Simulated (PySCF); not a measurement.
C$_{3}$H$_{12}$OSi$_{2}$ (SMILES CO[Si](C)(C)[SiH3])

| atom | x (Å) | y (Å) | z (Å) |
| --- | --- | --- | --- |
| C | 2.0105 | -1.3113 | 0.3653 |
| O | 0.8002 | -1.1906 | -0.3136 |
| Si | -0.3469 | -0.0296 | -0.1484 |
| C | -1.6317 | -0.6190 | -1.4181 |
| C | -1.1105 | -0.1063 | 1.6081 |
| Si | 0.5220 | 2.0783 | -0.5788 |
| H | 2.5320 | -2.1856 | -0.0263 |
| H | 1.8454 | -1.4440 | 1.4378 |
| H | 2.6333 | -0.4247 | 0.2151 |
| H | -2.4915 | 0.0435 | -1.4186 |
| H | -1.9852 | -1.6222 | -1.1995 |
| H | -1.2210 | -0.6284 | -2.4228 |
| H | -1.4519 | -1.1109 | 1.8485 |
| H | -1.9631 | 0.5591 | 1.7034 |
| H | -0.3898 | 0.1832 | 2.3698 |
| H | 0.7501 | 2.3483 | -2.0034 |
| H | -0.3382 | 3.1627 | -0.0935 |
| H | 1.8275 | 2.3038 | 0.0631 |

Geometry: GFN2-xTB.

The calculation used CAM-B3LYP/def2-SVPD, SCF density, gas phase (PySCF 2.14.0).

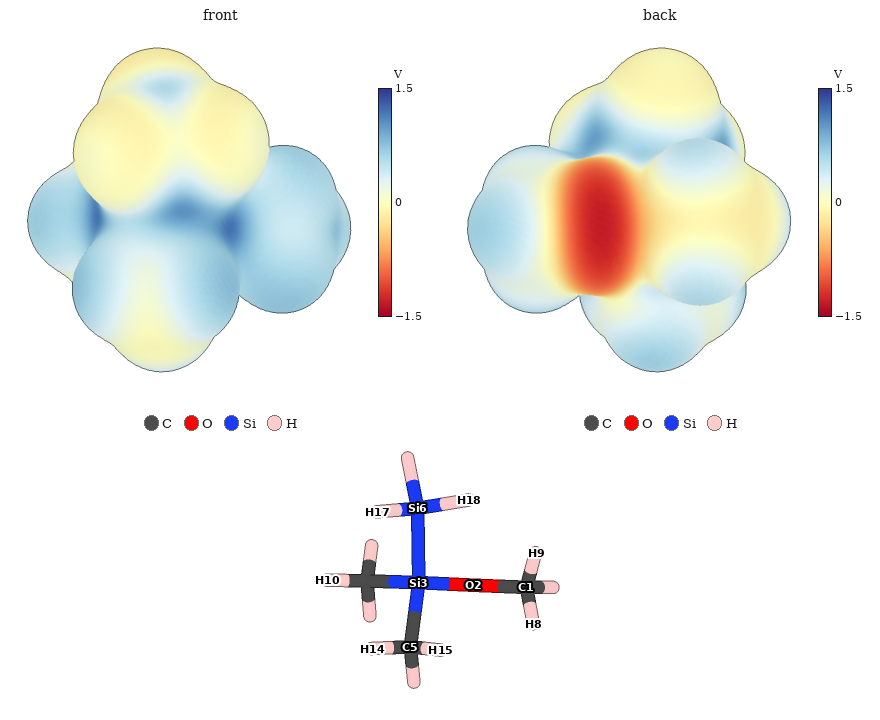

Figure 1. The electrostatic potential painted on the density surface at 0.002 e/bohr³, seen from the front and from behind; red is negative and blue positive. The bare structure is drawn below in the same view.

Q: Where is the surface potential most negative and most positive?

A: The most negative region (about −1.3 V, or −30 kcal/mol for a unit charge) lies over O2, the most positive (about +1.1 V, or +25 kcal/mol for a unit charge) over Si3. O2 is a likely acceptor of a hydrogen bond.

Q: What dipole moment does the calculation give?

A: Its dipole moment is 0.93 D.

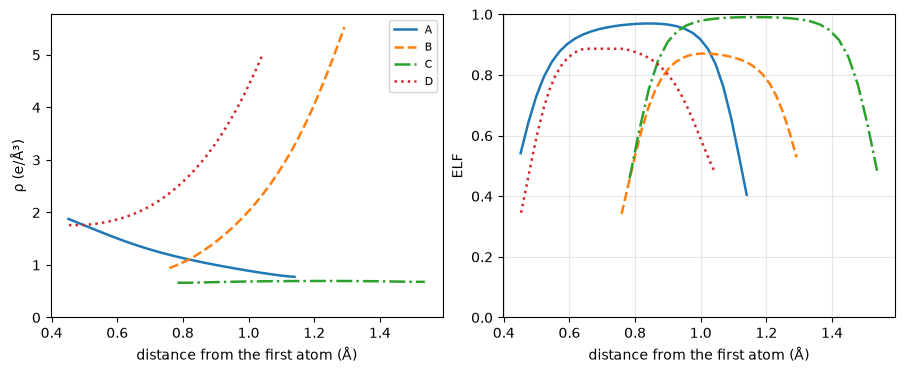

Figure 2. Electron density and ELF along straight lines between neighbouring atoms. The curves leave out the atomic cores.

Q: Which curve belongs to which contact (C–O, C–Si, Si–O and Si–Si)? The first atom named is at distance zero.

A: Curve A: C–Si (1.90 Å): ρ at the midpoint is about 0.94 e/Å³; the ELF peaks at about 0.95 between the atoms; a covalent bond. Curve B: Si–O (1.64 Å): ρ at the midpoint is about 1.1 e/Å³; the ELF peaks at about 0.85 between the atoms; a shared but strongly polarised pair. Curve C: Si–Si (2.32 Å): ρ at the midpoint is about 0.69 e/Å³; the ELF peaks at about 1 between the atoms, as expected for a shared electron pair. Curve D: C–O (1.39 Å): the density is about 2.1 e/Å³ at the midpoint, with its minimum of 1.8 e/Å³ about 0.5 Å from C; the ELF peaks at about 0.90 between the atoms: a polar covalent bond.

Time and hardware: the TDDFT CAM-B3LYP/def2-SVPD run behind this (18 atoms in its input) took 96 s on one thread of Arm Neoverse N1, with a peak memory of 1 GiB. The host was shared, so the time is rough.
